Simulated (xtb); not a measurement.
**C2H6GaN (Ga(NCMe)H3): GFN0-xTB**

What is the vertical singlet–triplet gap of C2H6GaN (Ga(NCMe)H3) at GFN0-xTB? 

Program for the calculation: xtb 6.7.1.

9 further runs of the same task are left out: 1 that didn't finish, 8 set aside as unsound or not needed.

## Step 1: Starting point

C2H6GaN: 10 atoms, total charge 0, spin state singlet. SMILES: `[H][Ga]([H])([H])<-[N]#CC`. Geometry: a GFN1-xTB relaxation, a rough one for these elements and not checked as a minimum.

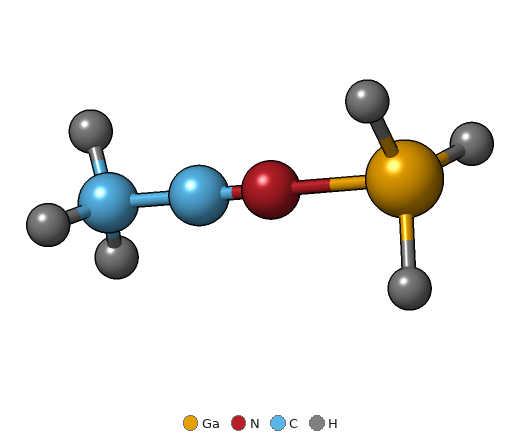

Viewed from a chosen angle; gallium amber, nitrogen red, carbon blue, hydrogen grey.

## Step 2: Energy and forces at GFN0-xTB

The input, geom.xyz:

```xyz
10

Ga    -0.00046000     0.00217000    -2.49104000
N     -0.00735000     0.00351000    -0.35034000
C     -0.00317000     0.00187000     0.79775000
C      0.00153000    -0.00251000     2.24223000
H     -1.02198000    -0.03667000     2.61585000
H      0.48644000     0.90041000     2.61354000
H      0.54387000    -0.87472000     2.60747000
H      1.53711000     0.00433000    -2.67227000
H     -0.76883000     1.33195000    -2.68447000
H     -0.76715000    -1.33034000    -2.67872000
```

Launch:

```
$ xtb geom.xyz --grad --gfn 0 > geom.out
```

Output:

```text
* xtb version 6.7.1
[...]
          :  # basis functions                  34          :
[...]
          :  # electrons                        22          :
[...]
 Zeroth order Hamiltonian       ...        0 min,  0.000 sec ( 11.882%)
[...]
         ::                     SUMMARY                     ::
         :::::::::::::::::::::::::::::::::::::::::::::::::::::
         :: total energy             -11.830648169899 Eh    ::
         :: gradient norm              0.022950692590 Eh/a0 ::
         :: HOMO-LUMO gap              6.407360963183 eV    ::
         ::.................................................::
         :: H0 energy                -11.920655114800 Eh    ::
         :: repulsion energy           0.183371193843 Eh    ::
         :: electrostat energy        -0.082404304842 Eh    ::
         :: -> Gsolv                   0.000000000000 Eh    ::
         ::    -> Gsasa                0.000000000000 Eh    ::
         ::    -> Gshift               0.000000000000 Eh    ::
         :: dispersion energy         -0.002072355588 Eh    ::
         :: short-range corr.         -0.008887588512 Eh    ::
         :: add. restraining           0.000000000000 Eh    ::
         :: total charge              -0.000000000000 e     ::
         :::::::::::::::::::::::::::::::::::::::::::::::::::::
[...]
        11        2.0000           -0.4780254             -13.0077 (HOMO)
        12                         -0.2425592              -6.6004 (LUMO)
[...]
     #   Z          covCN         q      C6AA      α(0)
     1  31 Ga       3.451     0.574   238.552    33.823
     2   7 N        1.643    -0.770    43.687     9.780
     3   6 C        1.890     0.344    23.922     7.890
     4   6 C        3.753    -0.408    32.978     8.287
     5   1 H        0.925     0.125     1.570     1.959
     6   1 H        0.925     0.125     1.571     1.960
     7   1 H        0.925     0.125     1.570     1.960
     8   1 H        0.906    -0.039     3.835     3.064
     9   1 H        0.906    -0.039     3.837     3.065
    10   1 H        0.906    -0.039     3.833     3.063
[...]
          | TOTAL ENERGY              -11.830648169899 Eh   |
          | GRADIENT NORM               0.022950692590 Eh/α |
          | HOMO-LUMO GAP               6.407360963183 eV   |
           -------------------------------------------------
[...]
```

Standard error:

```text
normal termination of xtb
```

Run time: 0.043 s. Hardware: 1 thread of Intel Xeon Platinum 8488C (Sapphire Rapids), shared host.

## Step 3: The triplet, same level

The input, in.coord:

```
$coord angs
    -0.0004600     0.0021700    -2.4910400  Ga
    -0.0073500     0.0035100    -0.3503400  N
    -0.0031700     0.0018700     0.7977500  C
     0.0015300    -0.0025100     2.2422300  C
    -1.0219800    -0.0366700     2.6158500  H
     0.4864400     0.9004100     2.6135400  H
     0.5438700    -0.8747200     2.6074700  H
     1.5371100     0.0043300    -2.6722700  H
    -0.7688300     1.3319500    -2.6844700  H
    -0.7671500    -1.3303400    -2.6787200  H
$end
```

Launch:

```
$ xtb in.coord -c 0 -u 2 --grad --gfn 0 > run.log
```

Output:

```text
* xtb version 6.7.1
[...]
          :  # basis functions                  34          :
[...]
          :  # electrons                        22          :
[...]
 Zeroth order Hamiltonian       ...        0 min,  0.000 sec ( 12.115%)
[...]
         ::                     SUMMARY                     ::
         :::::::::::::::::::::::::::::::::::::::::::::::::::::
         :: total energy             -11.597795200682 Eh    ::
         :: gradient norm              0.321061578604 Eh/a0 ::
         :: HOMO-LUMO gap              0.000290131311 eV    ::
         ::.................................................::
         :: H0 energy                -11.687802145584 Eh    ::
         :: repulsion energy           0.183371193843 Eh    ::
         :: electrostat energy        -0.082404304842 Eh    ::
         :: -> Gsolv                   0.000000000000 Eh    ::
         ::    -> Gsasa                0.000000000000 Eh    ::
         ::    -> Gshift               0.000000000000 Eh    ::
         :: dispersion energy         -0.002072355588 Eh    ::
         :: short-range corr.         -0.008887588512 Eh    ::
         :: add. restraining           0.000000000000 Eh    ::
         :: total charge              -0.000000000000 e     ::
         :::::::::::::::::::::::::::::::::::::::::::::::::::::
[...]
        12        0.5014           -0.2425592              -6.6004 (HOMO)
        13        0.4986           -0.2425486              -6.6001 (LUMO)
[...]
     #   Z          covCN         q      C6AA      α(0)
     1  31 Ga       3.451     0.574   238.552    33.823
     2   7 N        1.643    -0.770    43.687     9.780
     3   6 C        1.890     0.344    23.922     7.890
     4   6 C        3.753    -0.408    32.978     8.287
     5   1 H        0.925     0.125     1.570     1.959
     6   1 H        0.925     0.125     1.571     1.960
     7   1 H        0.925     0.125     1.570     1.960
     8   1 H        0.906    -0.039     3.835     3.064
     9   1 H        0.906    -0.039     3.837     3.065
    10   1 H        0.906    -0.039     3.833     3.063
[...]
          | TOTAL ENERGY              -11.597795200682 Eh   |
          | GRADIENT NORM               0.321061578604 Eh/α |
          | HOMO-LUMO GAP               0.000290131311 eV   |
           -------------------------------------------------
[...]
```

Standard error:

```text
normal termination of xtb
```

Run time: 0.043 s. Hardware: 1 thread of Intel Xeon Platinum 8488C (Sapphire Rapids), shared host.

## Step 4: Summary of results

At GFN0-xTB:

| quantity | value |
| --- | --- |
| singlet: total energy | -11.83065 Eh |
| singlet: dipole moment | 9.68 D |
| singlet: HOMO energy | -13.01 eV |
| singlet: LUMO energy | -6.60 eV |
| singlet: HOMO–LUMO gap | 6.41 eV |
| singlet: dispersion energy | -5.44 kJ/mol |
| singlet: largest force on an atom | 0.849 eV/Å |
| singlet: mean polarisability (D4 model) | 74.8 bohr³ |
| triplet: total energy | -11.59780 Eh |
| triplet: dipole moment | 2.30 D |
| triplet: HOMO energy (partly filled) | -6.60 eV |
| triplet: LUMO energy | -6.60 eV |
| triplet: dispersion energy | -5.44 kJ/mol |
| triplet: largest force on an atom | 12.019 eV/Å |
| triplet: mean polarisability (D4 model) | 74.8 bohr³ |
| vertical energy of the triplet above the singlet | 6.336 eV |

**Reading.** The method runs without spin polarisation, so open shells lack the exchange term that lowers high spin: such gaps come out too high and can have the wrong sign. The largest force (singlet) is 0.85 eV/Å: the shape isn't a stationary point for this species at this level. At this shape the triplet lies 6.34 eV (146 kcal/mol) above the singlet.
